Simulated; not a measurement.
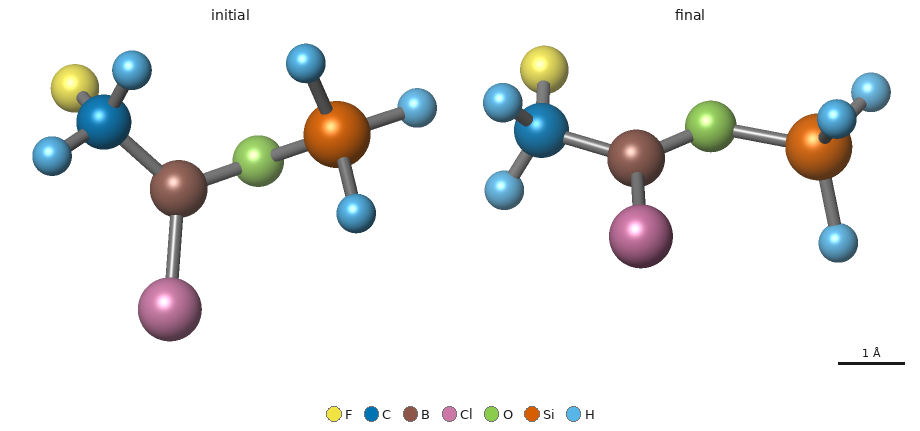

The structure of CH$_{5}$BClFOSi (coarse preliminary run) before (left) and after (right) a relaxation, at one scale.

Style: ball-and-stick. Shown face on.

The start comes from a force field.

Method: RKS PBE-D4/def2-SVP. (force threshold 0.03 eV/Å; at most 200 steps)

Describe what moved and what it gained.

Answer. The energy falls by 24.7 kcal/mol in 23 accepted moves (24 points after the start). Largest force component: 3.2 eV/Å at the start, 0.0097 eV/Å at the end. The line search rejected the trial step at point 13 of the run, counted from 0. The forces were under the threshold at step 14 (counted from 0), but the run went on from there. The largest move after the best rigid fit is that of the Cl atom, 1.87 Å. Largest moves by element: Cl 1.87 Å, H 1.46 Å, O 0.94 Å, B 0.72 Å, C 0.48 Å, Si 0.38 Å. Near-neighbour distances that change, for instance: B–O 1.487 → 1.346 Å, B–Cl 1.877 → 1.797 Å, H–Si 1.439 → 1.496 Å, C–H 1.081 → 1.117 Å. Bond angles that change, for instance: B–O–Si 105.9° → 130.7°, F–C–B 106.4° → 113.0°, C–B–Cl 122.0° → 117.1°. Among other motions, groups turn about B–O by about 90°, B–C by about 60°.

Cost: a run of the calculation behind this (11 atoms in its input) took 36 s on 4 threads of Arm Neoverse V2. The command was `dft run in.yaml --threads 4 --pin off --events-out ev --progress --plain --max-ram 10444MiB`. The host was shared with other jobs. The program was a development build.
